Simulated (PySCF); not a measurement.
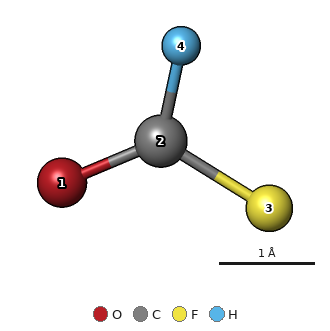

Fig. 1: The structure (ball-and-stick view, seen at a tilt; atoms are numbered from 1 in the order of the input). Bond lengths as drawn: C–F 1.34 Å, C–H 1.09 Å and C–O 1.18 Å.

# Excited-state calculation of CHFO

System: CHFO (formyl fluoride).
Method: EOM-CCSD/pcseg-1, RHF (PySCF 2.14.0).

The geometry was optimised with B97-K/6-311G*.

Input (job.py)
```python
import numpy
from pyscf import gto, cc

mol = gto.Mole()
mol.atom = 'geometry.xyz'
mol.max_memory = 1860
mol.verbose = 4
mol.basis = 'pcseg-1'
mol.build()

hf = mol.RHF()
hf.kernel()

mycc = cc.CCSD(hf, frozen=3)
mycc.kernel()
etot = mycc.e_tot
print('E(%s) = %.9f' % ('EOM-CCSD', etot))

e, vec = mycc.eomee_ccsd_singlet(nroots=8)
roots = numpy.atleast_1d(e) * 27.211386
print('EOM-EE-CCSD roots (eV)')
for i, w in enumerate(roots, 1):
    print('%3d %10.4f' % (i, w))
```

File geometry.xyz
```
4
CHFO
O     -0.844509     0.304165     0.882076
C     -0.041396     0.117240     0.044064
F      0.517088    -1.083186    -0.183052
H      0.371460     0.845595    -0.660692
```

Machine: 1 thread of Arm Neoverse V2, 24 GiB of memory available, shared host.

Run as:
```bash
OMP_NUM_THREADS=1 python job.py
```

What the program printed
```
PySCF version 2.14.0

[INPUT] num. atoms = 4
[INPUT] num. electrons = 24
[INPUT] charge = 0
[INPUT] spin (= nelec alpha-beta = 2S) = 0
[INPUT] symmetry False subgroup None
[INPUT] Mole.unit = angstrom
[INPUT] Symbol           X                Y                Z      unit          X                Y                Z       unit  Magmom
[INPUT]  1 O     -0.844509000000   0.304165000000   0.882076000000 AA   -1.595890719730   0.574788546678   1.666882061052 Bohr   0.0
[INPUT]  2 C     -0.041396000000   0.117240000000   0.044064000000 AA   -0.078227102652   0.221551490844   0.083268891953 Bohr   0.0
[INPUT]  3 F      0.517088000000  -1.083186000000  -0.183052000000 AA    0.977154702299  -2.046924881963  -0.345918146554 Bohr   0.0
[INPUT]  4 H      0.371460000000   0.845595000000  -0.660692000000 AA    0.701957666231   1.597942962302  -1.248526932691 Bohr   0.0

nuclear repulsion = 67.4359079527706
number of shells = 11
number of NR pGTOs = 82
number of NR cGTOs = 47
basis = pcseg-1
ecp = {}

******** <class 'pyscf.scf.hf.RHF'> ********
method = RHF
initial guess = minao
damping factor = 0
level_shift factor = 0
DIIS = <class 'pyscf.scf.diis.CDIIS'>
diis_start_cycle = 1
diis_space = 8
diis_damp = 0
SCF conv_tol = 1e-09
SCF conv_tol_grad = None
SCF max_cycles = 50
direct_scf = True
direct_scf_tol = 1e-13
Set gradient conv threshold to 3.16228e-05
Initial guess from minao.
init E= -213.047607159502
  HOMO = -0.414309395611831  LUMO = 0.0481960034279982  gap/eV = 12.58541
cycle= 1 E= -212.559421854222  delta_E= 0.488  |g|= 0.779  |ddm|= 1.86
  HOMO = -0.456846427559023  LUMO = 0.0723448259618347  gap/eV = 14.40003
cycle= 2 E= -212.631808352054  delta_E= -0.0724  |g|= 0.573  |ddm|= 0.78
  HOMO = -0.525236968712867  LUMO = 0.113532551450639  gap/eV = 17.38180
cycle= 3 E= -212.689040857949  delta_E= -0.0572  |g|= 0.059  |ddm|= 0.338
  HOMO = -0.507412131174876  LUMO = 0.13385942434382  gap/eV = 17.44989
cycle= 4 E= -212.690221993688  delta_E= -0.00118  |g|= 0.0289  |ddm|= 0.0612
  HOMO = -0.513565250474415  LUMO = 0.133485260227929  gap/eV = 17.60714
cycle= 5 E= -212.690534758619  delta_E= -0.000313  |g|= 0.0104  |ddm|= 0.0323
  HOMO = -0.515688177044157  LUMO = 0.132781269294843  gap/eV = 17.64575
cycle= 6 E= -212.690602014108  delta_E= -6.73e-05  |g|= 0.00486  |ddm|= 0.0159
  HOMO = -0.516345799313393  LUMO = 0.133312343397174  gap/eV = 17.67810
cycle= 7 E= -212.69061938077  delta_E= -1.74e-05  |g|= 0.00108  |ddm|= 0.0108
  HOMO = -0.516674353879576  LUMO = 0.133395933256887  gap/eV = 17.68931
cycle= 8 E= -212.690620035838  delta_E= -6.55e-07  |g|= 0.000191  |ddm|= 0.00209
  HOMO = -0.516699119538063  LUMO = 0.133391067377965  gap/eV = 17.68986
cycle= 9 E= -212.690620055375  delta_E= -1.95e-08  |g|= 4.2e-05  |ddm|= 0.000338
  HOMO = -0.51670617720557  LUMO = 0.133387626205572  gap/eV = 17.68995
cycle= 10 E= -212.690620056446  delta_E= -1.07e-09  |g|= 7.94e-06  |ddm|= 7.94e-05
  HOMO = -0.516706880630755  LUMO = 0.133388357378029  gap/eV = 17.68999
cycle= 11 E= -212.690620056481  delta_E= -3.48e-11  |g|= 1.55e-06  |ddm|= 1.39e-05
  HOMO = -0.516706792026091  LUMO = 0.133388334705155  gap/eV = 17.68999
Extra cycle  E= -212.690620056483  delta_E= -2.5e-12  |g|= 7.67e-07  |ddm|= 1.83e-06
converged SCF energy = -212.690620056483

******** <class 'pyscf.cc.ccsd.CCSD'> ********
CC2 = 0
CCSD nocc = 9, nmo = 44
frozen orbitals 3
max_cycle = 50
direct = 0
conv_tol = 1e-07
conv_tol_normt = 1e-05
diis_space = 6
diis_start_cycle = 0
diis_start_energy_diff = 1e+09
Init t2, MP2 energy = -213.186593671783  E_corr(MP2) -0.495973615299897
Init E_corr(CCSD) = -0.49597361530007
cycle = 1  E_corr(CCSD) = -0.484781347797636  dE = 0.0111922675  norm(t1,t2) = 0.0653217
cycle = 2  E_corr(CCSD) = -0.500391229562698  dE = -0.0156098818  norm(t1,t2) = 0.0219759
cycle = 3  E_corr(CCSD) = -0.49968452544064  dE = 0.000706704122  norm(t1,t2) = 0.0120329
cycle = 4  E_corr(CCSD) = -0.501784118509214  dE = -0.00209959307  norm(t1,t2) = 0.0047123
cycle = 5  E_corr(CCSD) = -0.501817651754697  dE = -3.35332455e-05  norm(t1,t2) = 0.000865413
cycle = 6  E_corr(CCSD) = -0.50172771309153  dE = 8.99386632e-05  norm(t1,t2) = 0.000302241
cycle = 7  E_corr(CCSD) = -0.501712295803977  dE = 1.54172876e-05  norm(t1,t2) = 9.58649e-05
cycle = 8  E_corr(CCSD) = -0.501717011063225  dE = -4.71525925e-06  norm(t1,t2) = 3.89677e-05
cycle = 9  E_corr(CCSD) = -0.501717153509182  dE = -1.42445957e-07  norm(t1,t2) = 1.81642e-05
cycle = 10  E_corr(CCSD) = -0.501717216630371  dE = -6.31211885e-08  norm(t1,t2) = 5.16434e-06
```

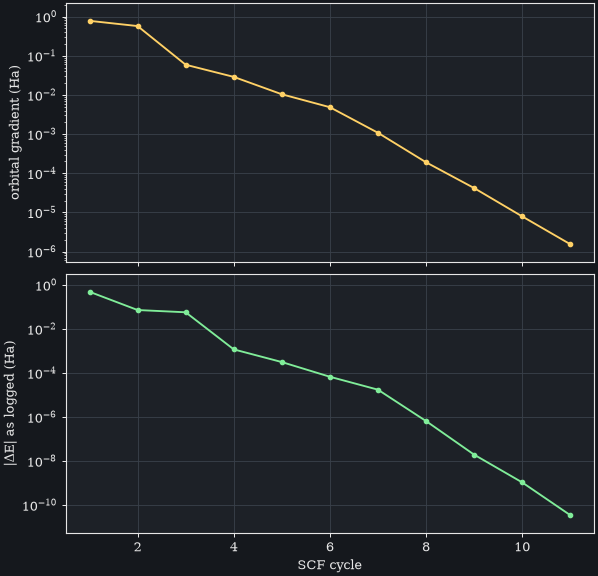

Fig. 2: Convergence of the self-consistent field: orbital gradient and size of the energy change against the SCF cycle. The residual falls at every step.

```
CCSD converged
E(CCSD) = -213.1923372731134  E_corr = -0.5017172166303707
E(EOM-CCSD) = -213.192337273

******** <class 'pyscf.cc.eom_rccsd.EOMEESinglet'> ********
max_space = 20
max_cycle = 50
conv_tol = 1e-07
partition = None
EOM-CCSD root 0 E = 0.2298097461870611  qpwt = 0.93731  conv = True
EOM-CCSD root 1 E = 0.3585065362151815  qpwt = 0.940949  conv = True
EOM-CCSD root 2 E = 0.3690938340275383  qpwt = 0.906762  conv = True
EOM-CCSD root 3 E = 0.3838815856695104  qpwt = 0.93527  conv = True
EOM-CCSD root 4 E = 0.4397928067800219  qpwt = 0.926737  conv = True
EOM-CCSD root 5 E = 0.4524662874971366  qpwt = 0.931938  conv = True
EOM-CCSD root 6 E = 0.4832601591555375  qpwt = 0.927088  conv = True
EOM-CCSD root 7 E = 0.4862508123596322  qpwt = 0.913265  conv = True
EOM-EE-CCSD roots (eV)
  1     6.2534
  2     9.7555
  3    10.0436
  4    10.4460
  5    11.9674
  6    12.3122
  7    13.1502
  8    13.2316
```

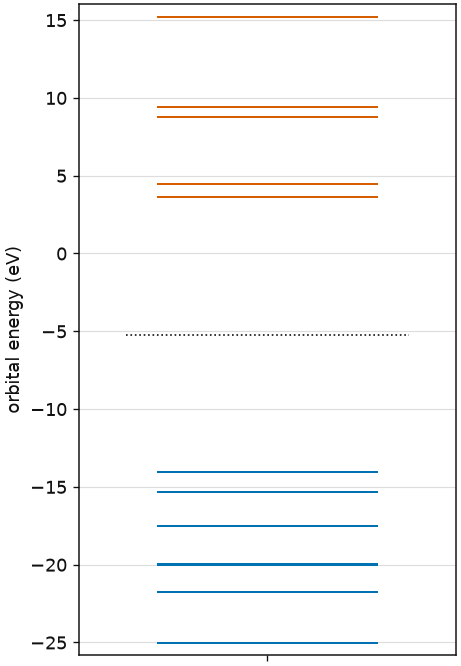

Fig. 3: Orbital energies near the frontier (SCF reference); the dotted line parts filled from empty levels, and levels within 0.02 eV of each other stand side by side. Highest filled −14.06 eV, lowest empty 3.63 eV, 17.69 eV apart.

Key numbers

```tsv
quantity	value
outcome	converged
total energy	−213.192337 hartree
SCF energy	−212.690620 hartree
correlation energy	−0.501717 hartree
basis functions	47
T1 diagnostic	0.016
HOMO of the SCF reference	−14.06 eV
LUMO of the SCF reference	3.63 eV
wall time	15 s
peak memory	0.2 GiB
```
